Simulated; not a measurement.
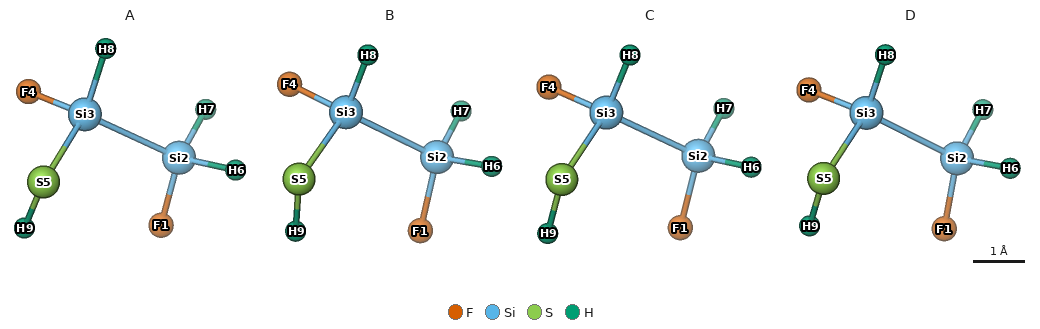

4 geometries from one relaxation of Si2H4SF2, in shuffled order. A ball-and-stick model, seen at a tilt.

The run was meant to prepare an end point of a later path (hydrogen shift) calculation, from a guessed geometry; whether the relaxed structure still is that end point isn't judged here.

The calculation used UKS PBE0-D4/STO-3G. Settings: collinear spin; force threshold 0.02 eV/Å; at most 50 steps.

> Order the frames from highest to lowest energy.

A, D, C, B. They are steps 0, 1, 2, 6, at +10.7 kcal/mol, +2.29 kcal/mol, +1.26 kcal/mol relative to the last. H9 moves most after the best rigid fit: 0.23 Å. Largest moves by element: H 0.23 Å, F 0.16 Å, S 0.12 Å, Si 0.05 Å. Near-neighbour distances that change, for instance: Si3–H8 1.555 → 1.452 Å, F1–Si2 1.566 → 1.653 Å, Si3–F4 1.582 → 1.652 Å, Si2–H6 1.509 → 1.451 Å. Bond angles that change, for instance: S5–Si3–H8 107.9° → 105.2°, F4–Si3–H8 105.0° → 107.4°. The energy falls by 10.7 kcal/mol in 5 accepted moves (6 points after the start). Largest force component: 4.2 eV/Å at the start, 0.0055 eV/Å at the end. The line search rejected the trial step at point 4 of the run, counted from 0.

Limits of the set-up: STO-3G is a minimal basis, so the numbers are rough.

Timing: the PBE0-D4/STO-3G relaxation behind this (9 atoms in its input) took 22 s on one thread of Intel Xeon at 2.6 GHz (Ice Lake), with a peak memory of 0.18 GiB. Command: `dft run input.yaml --threads 1 --pin off --max-ram 2048MiB --backend cpu --events-out ev --progress --plain --runs-dir out`. The host was shared with other jobs. The program was a development build.
